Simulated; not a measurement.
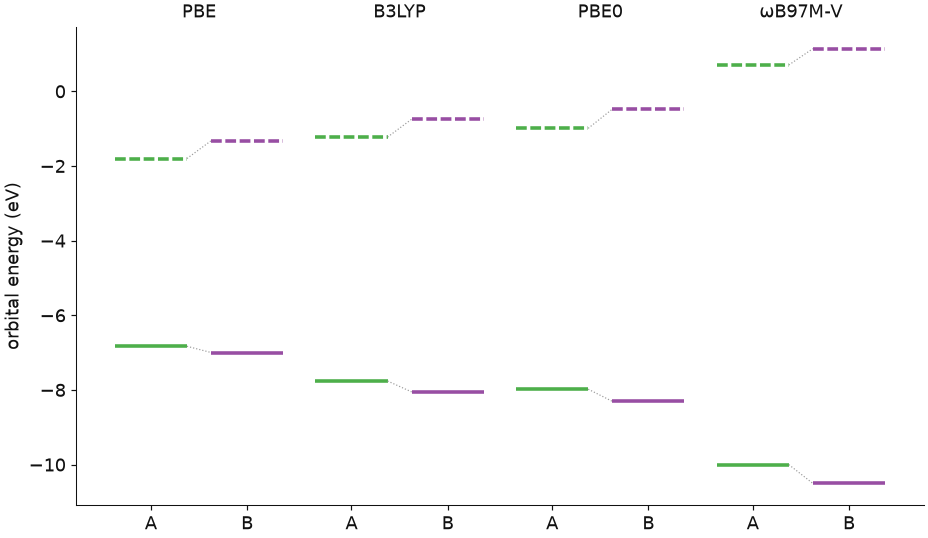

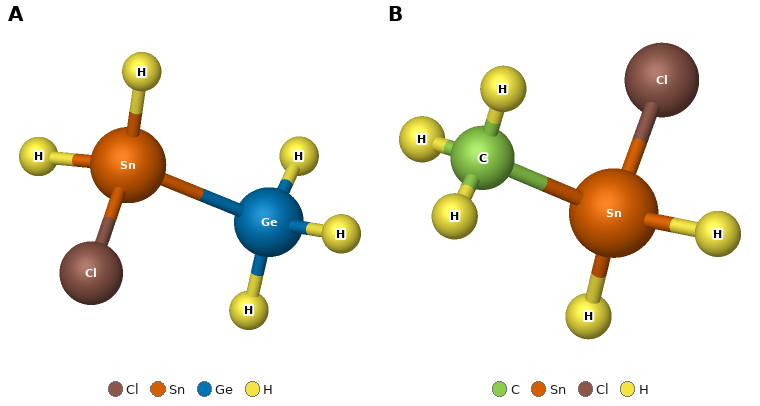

One change: A, SnGeH₅Cl (SMILES [Cl][SnH2][GeH3]), becomes B, CH₅ClSn (SMILES [CH3][SnH2][Cl]). GeH₃ on Sn is replaced by CH₃. HOMO (solid) and LUMO (dashed) computed in def2-TZVPP at PBE0-D4/def2-TZVP geometries, both minima by their frequencies, gas phase. Empty levels above zero depend strongly on the basis.

What does the change do to HOMO and LUMO?

PBE: the HOMO falls by 0.17 eV, the LUMO rises by 0.47 eV, and the separation goes from 5.03 to 5.67 eV. B3LYP: the HOMO falls by 0.29 eV, the LUMO rises by 0.48 eV, and the separation goes from 6.54 to 7.31 eV. PBE0: the HOMO falls by 0.33 eV, the LUMO rises by 0.51 eV, and the separation goes from 6.99 to 7.83 eV. ωB97M-V: the HOMO falls by 0.50 eV, the LUMO rises by 0.44 eV, and the separation goes from 10.71 to 11.65 eV.

Do the functionals agree on the effect?

They agree on the direction for both levels; the HOMO shift lies between −0.50 and −0.17 eV and the LUMO shift between 0.44 and 0.51 eV, while the separations themselves differ by up to 6.0 eV between functionals.

Note: core potentials past krypton; spin-orbit coupling is left out, and with Sn it can shift these values.
